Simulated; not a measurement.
# How the conductance of Os/LiF/Pt changes with thickness, part 4 of 7

Wanted: T(E), the conductance and its decay constant for Os/LiF/Pt. The lower electrode is Os hcp(0001), the upper one Pt fcc(111); the barrier is LiF rock salt(111) (F and F faces). In the first transport cell, after relaxation, the nearest pair of electrode and barrier is Os–F at 2.07 Å, along the normal, at the lower face and Pt–F at 2.15 Å, along the normal, at the upper one. All share a net of side 2.75 Å, which strains the lower electrode by +0.0 %, the upper one by -2.0 % and the barrier by -4.5 %, against typed lattice constants near PBE's. The first steps treat the bulk electrodes alone.

PBE DFT, plane waves, PAW files (the session's first sound run).

So far. Step 4 (Relaxing the interfaces): The largest force component on a free atom ends at 0.020 eV/Å. The work functions of the outer faces are 5.27 and 5.78 eV.

## 5. The open system: T(E)

This step: PBE DFT, plane waves, PAW files; ballistic transmission by layer matching between semi-infinite leads.

System of this step: Os/LiF/Pt. The cell holds 28 atoms: 11 Os, 5 F, 4 Li and 8 Pt. Cell: a = 2.750 Å, b = 2.750 Å, c = 65.742 Å, α = 90.0°, β = 90.0°, γ = 120.0°. Regions: left electrode, 11 atoms (11 Os); barrier, 9 atoms (5 F and 4 Li); right electrode, 8 atoms (8 Pt). Vacuum lies along c.

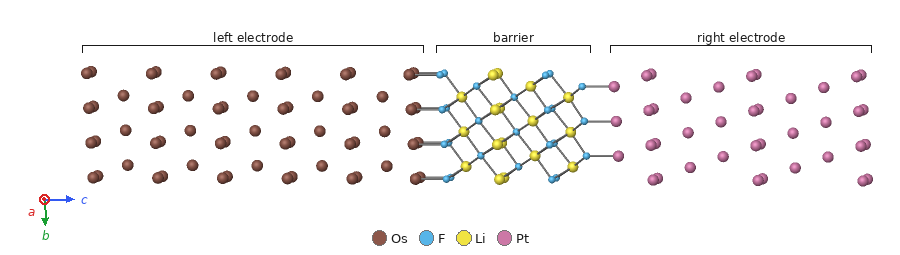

The cell of this step (osmium brown, fluorine blue, lithium yellow, platinum pink). 1×3×1 cells are drawn. Some periodic images of atoms are drawn too.

The relaxed core is set between ideal electrode layers (this cell holds 9 atomic planes between the electrodes; where that differs from the relaxed slab, whole periods were copied in or cut out without a new relaxation), which the solver continues as semi-infinite leads. A wide energy window on a coarse mesh (18×18) shows where the Fermi level lies against the barrier's bands; the projected density of states shows how far the metals' states reach in.

input.yaml reads:

```yaml
crystal:
  lattice:
    - [2.75, 0.0, 0.0]
    - [-1.375, 2.3815698604, 0.0]
    - [0.0, 0.0, 65.7423810679]
  atoms:
    - { symbol: Os, position: [0.0, 0.0, 0.1064762165] }
    - { symbol: Os, position: [0.33333333, 0.66666667, 0.1395779606] }
    - { symbol: Os, position: [0.0, 0.0, 0.1726797047] }
    - { symbol: Os, position: [0.33333333, 0.66666667, 0.2057814488] }
    - { symbol: Os, position: [0.0, 0.0, 0.2388831928] }
    - { symbol: Os, position: [0.33333333, 0.66666667, 0.2719849369] }
    - { symbol: Os, position: [0.0, 0.0, 0.305086681] }
    - { symbol: Os, position: [0.33333333, 0.66666667, 0.3381884251] }
    - { symbol: Os, position: [0.0, 0.0, 0.3712901692] }
    - { symbol: Os, position: [0.33333333, 0.66666667, 0.4043919133] }
    - { symbol: Os, position: [0.0, 0.0, 0.4360523766] }
    - { symbol: F, position: [0.0, 0.0, 0.4675477316] }
    - { symbol: Li, position: [0.33333333, 0.66666667, 0.4854650085] }
    - { symbol: F, position: [0.66666667, 0.33333333, 0.5028498462] }
    - { symbol: Li, position: [0.0, 0.0, 0.5219079418] }
    - { symbol: F, position: [0.33333333, 0.66666667, 0.5391492175] }
    - { symbol: Li, position: [0.66666667, 0.33333333, 0.5582062192] }
    - { symbol: F, position: [0.0, 0.0, 0.575418946] }
    - { symbol: Li, position: [0.33333333, 0.66666667, 0.5946429723] }
    - { symbol: F, position: [0.66666667, 0.33333333, 0.6107538015] }
    - { symbol: Pt, position: [0.66666667, 0.33333333, 0.6434586407] }
    - { symbol: Pt, position: [0.0, 0.0, 0.6789280475] }
    - { symbol: Pt, position: [0.33333333, 0.66666667, 0.7146940035] }
    - { symbol: Pt, position: [0.66666667, 0.33333333, 0.7504599595] }
    - { symbol: Pt, position: [0.0, 0.0, 0.7862259155] }
    - { symbol: Pt, position: [0.33333333, 0.66666667, 0.8219918715] }
    - { symbol: Pt, position: [0.66666667, 0.33333333, 0.8577578275] }
    - { symbol: Pt, position: [0.0, 0.0, 0.8935237835] }
kpoints:
  mp_grid: { grid: [12, 12, 1] }
scf:
  occupations: { method: fermi_dirac, width: 0.1 }
  max_iter: 150
hamiltonian:
  xc: pbe
output:
  transmission:
    kmesh: [18, 18]
    e_range: [-2.5, 2.5]
    de: 0.1
    leads: [[4, 6], [24, 25]]
  dos: { projected: true, e_range: [-6, 5], de: 0.05 }
  write_potential: true
  write_density: true
  volumetric_format: npy
  elf: true
```

The run is started by

```
> dft run input.yaml --threads 4 --pin off --max-ram 10240MiB --backend cpu --events-out ev --progress --plain --runs-dir out
```

Numbers of over 12 decimals in the logs are rounded to 6 here.

The program printed:

```text
[...]
Crystal: 28 atoms, lattice volume = 430.568 Å³
Basis set: ecut = 420 eV, 8433 PW (Γ)
Bands: 221, of which v1, the nominal top of the filled ones, is band 184 counted from 1 (183 counted from 0)
Symmetry: 6 space group operations
[...]
k-points: 19 of 144 (time reversal used)
[...]
SCF iter   1: F=—  HF=-230284.077360 eV  |F-HF|=—  |Δ(HF+E_count)|=         —  Δρ=1.31e-2  dr2=8.25e1  ethr=1.77e-3  ⟨swp⟩=7.0  Hψ=15515  notcnv=0  defer=115
[...]
SCF iter  11: F=-230283.953201 eV  HF=-230283.953201 eV  |F-HF|=5.98e-8  |Δ(HF+E_count)|=   1.16e-9  Δρ=1.81e-6  dr2=6.43e-8  ethr=2.72e-11  ⟨swp⟩=11.7  Hψ=15216  notcnv=0
SCF 1 converged in 11 iterations: F = -230283.953201 eV  dr2 = 6.43e-8
[...]
transmission: 237 of 2368 steps passed
transmission: 474 of 2368 steps passed
[...]
transmission: 2368 of 2368 steps passed
WARN: The output density's exchange-correlation potential varies sharply where the density is thin. Do not read a vacuum level from v_tot or v_xc, or from such a field of the output density. On a cell that repeats whose density bears no net charge and no dipole along the vacuum's axis use v_es (v_loc + v_h of the components); under efield.dipole_correction with no amplitude use v_es + v_field, which holds any externa [...]
SCF converged after 11 iterations
Free energy (F): -230283.953201 eV
[...]
Internal energy: -230283.280499 eV  (E = F + TS)
E sigma→0 (E₀):  -230283.616850 eV
Entropy (-TS):   -0.672703 eV (-24.025 meV/atom)
Fermi energy:    15.521343 eV
[...]
--- Band table (eV; the first three rows and the last of 19) ---
  k-point 0: bands = [... 180 lower, 14.2168, 14.3450, 14.3450, 14.4518, 14.4518, 14.6712, 14.6712, 14.8994, ... 33 higher]
  k-point 1: bands = [... 180 lower, 14.1161, 14.3385, 14.3515, 14.3524, 14.3553, 14.4308, 14.5409, 14.6739, ... 33 higher]
  k-point 2: bands = [... 180 lower, 14.1007, 14.1129, 14.1859, 14.2003, 14.3376, 14.4339, 14.5568, 14.6432, ... 33 higher]
  k-point 18: bands = [... 180 lower, 15.5354, 16.0097, 16.4047, 16.7309, 16.9577, 16.9805, 17.0183, 17.0505, ... 33 higher]
--- Transmission ---
  basis      : 55 plane waves across, 64 finite elements along
  points     : 37, standing for a mesh of 18 x 18
  energies   : 51 from -2.500000 to 2.500000 eV about the Fermi level, 0.100000 eV apart; the leads are filled to 0.000000 eV, and channels, transmission and decay are at 0.000000 eV
  crystal 0  : Os2, at the sites [4, 6], period 4.3524 Å, over 21.76 Å; its Hamiltonian steps by up to 50.7 meV: too much for a lead, lay more layers or, if its atoms are ordered, name the step of that order
    offset         : up to 0.0000 Å between an atom of the period and one for which it stands
    channels       : 1.225309e0 a spin
    conductance    : none, the energies end too early or step too widely for 300 K: set another output.transmission.e_range or a lower de, or, where they end at an eighth of basis.ecutwfc, a higher one
    slowest decay  : 0.1017 /Å at (0.2222, 0.2222)
  crystal 1  : Pt1, at the sites [24, 25], period 2.3513 Å, over 16.46 Å; its Hamiltonian steps by up to 7.2 meV
[...]
channels       : 1.388889e0 a spin
[...]
slowest decay  : 0.1146 /Å at (0.0000, 0.0000)
  junction   : crystal 0 to crystal 1, 17.49 to 49.81 Å
    transmission   : 7.743203e-8 a spin
[...]
```

The job ended after 3.3 min (4 threads of Arm Neoverse V1, shared host; peak memory 3.3 GiB).

In the SCF lines HF is the Harris–Foulkes energy and dr2 the Hartree energy of the density residual, in eV; the loop may stop once dr2 is under the threshold and the program's other checks hold. Hψ counts applications of the Hamiltonian.

Numbers from this step:

```yaml
free_energy: -230283.9532 eV
fermi_energy: 15.52 eV
level_to_which_the_leads_are_filled: 0 eV from the Fermi level
transmission_at_the_fermi_level_a_spin_zone_mean: 7.74e-8
channels_of_the_lower_lead: 1.225
channels_of_the_upper_lead: 1.389
potential_step_in_the_lower_lead: 50.7 meV
potential_step_in_the_upper_lead: 7.2 meV
```

One spin. Transmission, zone mean against energy, zero at the Fermi level:

```csv
energy (eV),"transmission, zone mean"
-2.50,1.3e-5
-2.10,3.4e-6
-1.70,1.2e-6
-1.30,3.9e-7
-1.10,3.5e-7
-1.00,2.0e-7
-0.60,1.4e-7
-0.20,4.0e-7
0.00,7.7e-8
0.20,9.6e-8
0.40,4.1e-7
0.60,6.6e-8
1.00,1.2e-7
1.30,1.4e-7
1.70,1.9e-7
2.10,1.8e-7
2.30,2.6e-7
2.50,2.5e-7
```

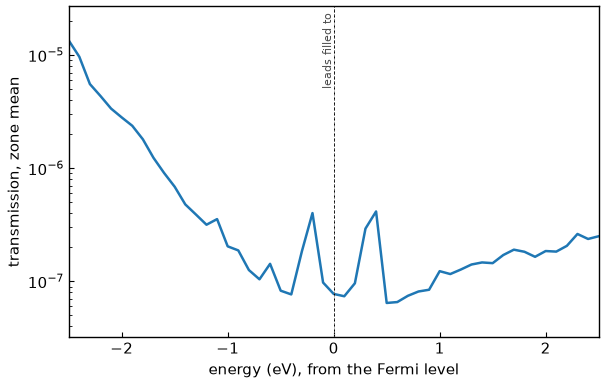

Transmission, zone mean against energy.

One spin. The open channels, zone mean by energy, zero at the Fermi level:

```
energy (eV)  lower lead  upper lead
    -2.5000        1.60        1.57
    -2.3000        1.60        1.68
    -2.0000        1.67        1.77
    -1.8000        1.48        1.77
    -1.5000        1.42        1.63
    -1.3000        1.43        1.56
    -1.0000        1.30        1.70
    -0.8000        1.34         1.5
    -0.5000        1.32        1.79
    -0.3000        1.23        1.83
     0.0000        1.23        1.39
     0.2000        1.21        1.06
     0.5000        1.11       0.593
     0.7000        1.34       0.583
     1.0000        1.47       0.731
     1.2000        1.74       0.731
     1.5000        1.77       0.694
     1.7000        2.03       0.713
     2.0000        1.91       0.759
     2.2000        1.83       0.833
     2.5000        1.13       0.796
```

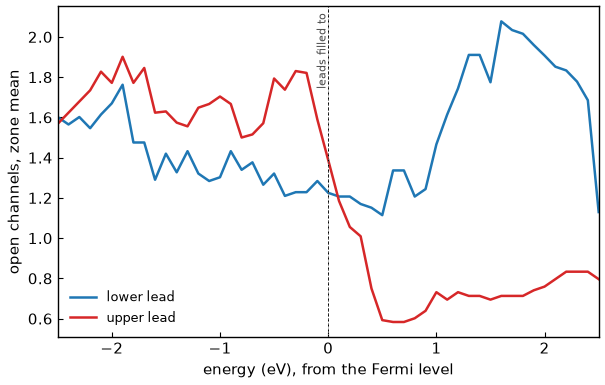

Open channels, zone mean against energy.

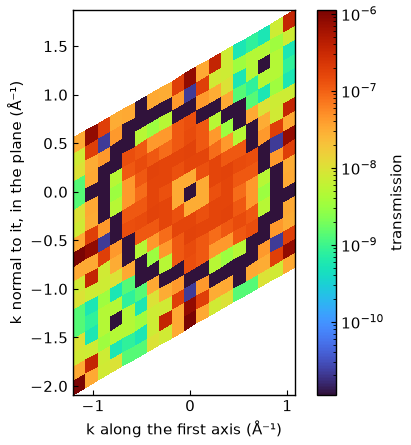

Transmission over k1 and k2. At 0.0000 eV from the Fermi level; zeros and values more than six decades under the largest are shown at that floor.

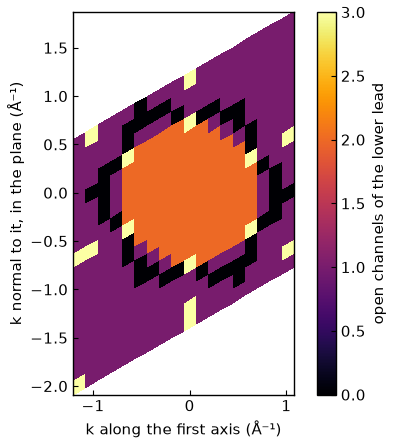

Open channels of the lower lead over k1 and k2. At 0.0000 eV from the Fermi level.

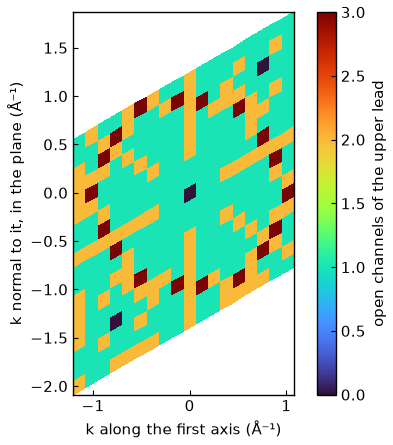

Open channels of the upper lead over k1 and k2. At 0.0000 eV from the Fermi level.

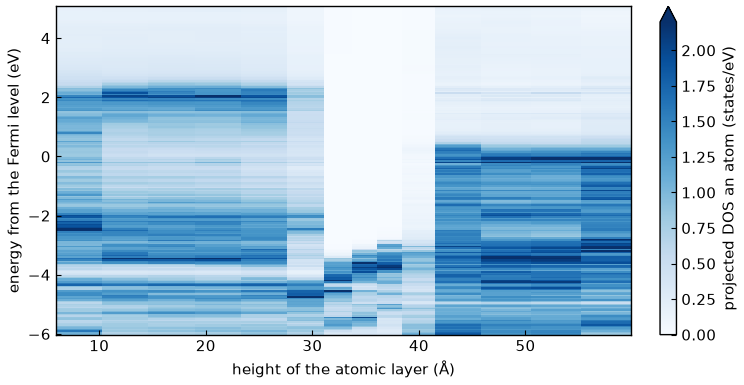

Projected DOS an atom over height of the atomic layer and energy from the Fermi level. Layers: Os Os Os Os Os Os Os Os Os Os Os F Li F Li F Li F Li F Pt Pt Pt Pt Pt Pt Pt Pt; projections on atoms miss part of the total, and the computed bands can run out at the top of the range; a column is the mean of 2 neighbouring layers, the last of those left over.

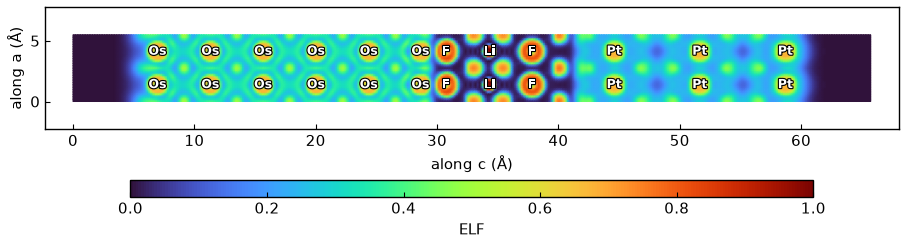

ELF in the ca plane at fractional y = 1.000, with atoms of Os and F and Li and Pt within 0.2 Å of it. It is the smooth field of the valence electrons, not physical close to the nuclei. The map starts off the cell's origin, so that atoms lie inside it.

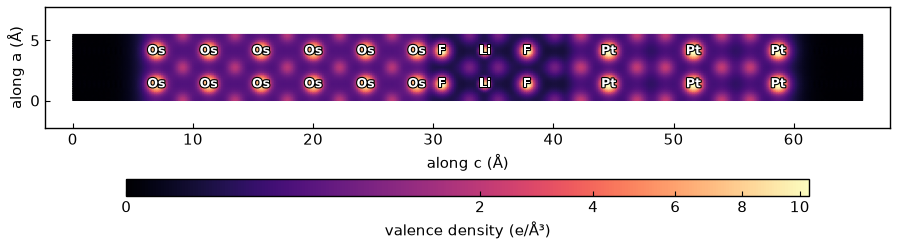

Valence density in the ca plane at fractional y = 1.000, with atoms of Os and F and Li and Pt within 0.2 Å of it. It is the smooth field of the valence electrons, not physical close to the nuclei. The map starts off the cell's origin, so that atoms lie inside it. The colour scale is stretched toward low values.

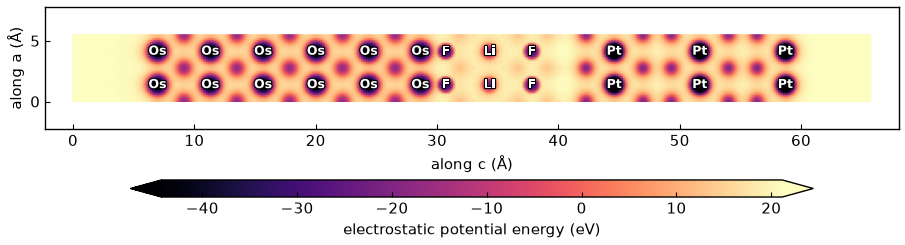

Electrostatic potential energy in the ca plane at fractional y = 1.000, with atoms of Os and F and Li and Pt within 0.2 Å of it. With pseudopotentials it is smooth inside the atoms' cores, unlike the true potential. The map starts off the cell's origin, so that atoms lie inside it.

At the Fermi level the transmission is 7.7e-8, as a zone mean for one spin on this coarse mesh. At the Fermi level the layers of this cell's barrier hold from 5.6e-5 to 0.12 states an eV and atom. In the worse lead the potential repeats within 51 meV, which the program flags as too much for a lead, so G carries that doubt.

(Part 4 of 7 ends here.)

[Logs are printed without paths, hosts, clocks, repeated set-up lines and the standing remarks that a program may print on its own settings, such as how far it seeks lower states.]

[Hosts, paths, dates, database ids (printed as entryN), source tags and the programs' standing remarks are cut or masked in the printed files.]
